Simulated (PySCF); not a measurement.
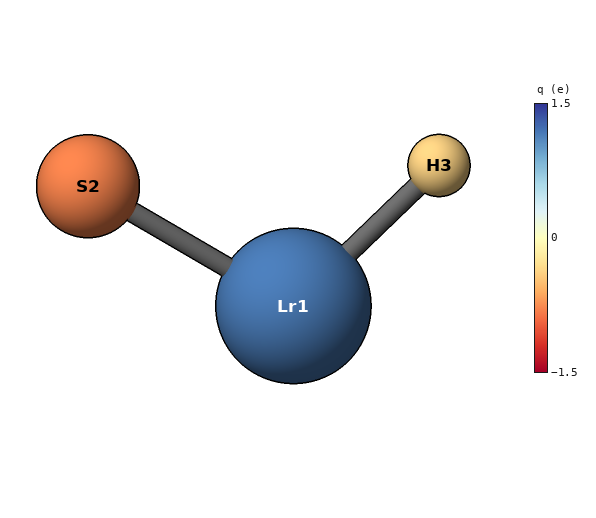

Atoms are coloured by their atomic polar tensor charges. Charge 0, singlet. Computed geometry: PBE0/RSC97/def2-TZVP with core potentials optimisation. Properties computed with RKS-based PBE0, Lr Stuttgart RSC 1997 with ECP60, S def2-TZVP, H def2-TZVP; scalar-relativistic core potentials; density fitting (PySCF 2.14.0).

List the atomic polar tensor charges.

| atom | value (e) |
| --- | --- |
| Lr1 | 1.16 |
| S2 | −0.79 |
| H3 | −0.37 |

The search tried a few shapes and spins; others may lie lower.

The PySCF run behind this (3 atoms in its input) took 59 s on 4 threads of Arm Neoverse V1. The host was shared with other jobs, which can slow a run.
